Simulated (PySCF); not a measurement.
Input file:

```
{"job": {"kind": "uv", "xc": "CAM-B3LYP", "basis": "def2-SVPD", "nstates": 8, "ntriplets": 3}, "charge": 0, "multiplicity": 1}
C      3.231386    -0.182232    -0.074646
N      1.846746    -0.339658    -0.444096
Si     0.637612     0.784355     0.004668
P     -1.204532     0.034640    -0.993396
Si    -1.605371    -1.843748     0.124300
Si    -2.688444     1.426225    -0.118178
H      3.736287    -1.149254    -0.085780
H      3.274615     0.223891     0.932809
H      3.769099     0.501304    -0.739818
H      1.737742    -0.817003    -1.327416
H      0.817074     2.178947    -0.433232
H      0.585218     0.771944     1.472333
H     -2.931163    -2.303253    -0.288284
H     -1.588114    -1.661077     1.578655
H     -0.579579    -2.809795    -0.264351
H     -2.443354     2.740808    -0.706077
H     -2.593468     1.524407     1.341155
H     -4.010513     0.925816    -0.488861
```

Command:

```sh
OMP_NUM_THREADS=1 python probes_run.py task.json out
```

Geometry: GFN2-xTB.

Computed with CAM-B3LYP/def2-SVPD, SCF density, gas phase (PySCF).

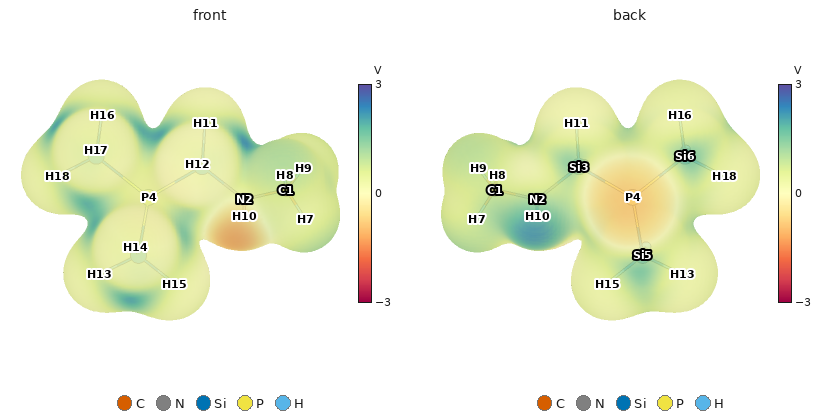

CH12NPSi3 (SMILES CN[SiH2]P([SiH3])[SiH3]). The molecular electrostatic potential painted on the density surface at 0.004 e/bohr³, seen from the front and from behind; the colour scale runs from red (negative) to blue (positive).

Where is the surface potential most negative and most positive?

The most negative region (about −1.1 V) lies over N2, the most positive (about +2.1 V) over Si3 and H10. N2 is a likely acceptor of a hydrogen bond.

How polar is the molecule by this calculation?

Its dipole moment is 1.14 D.

Time and hardware: the TDDFT CAM-B3LYP/def2-SVPD run behind this (18 atoms in its input) took 2.2 min (wall time) on one thread of AMD EPYC, with a peak memory of 1 GiB. The host was shared, so the time is rough.
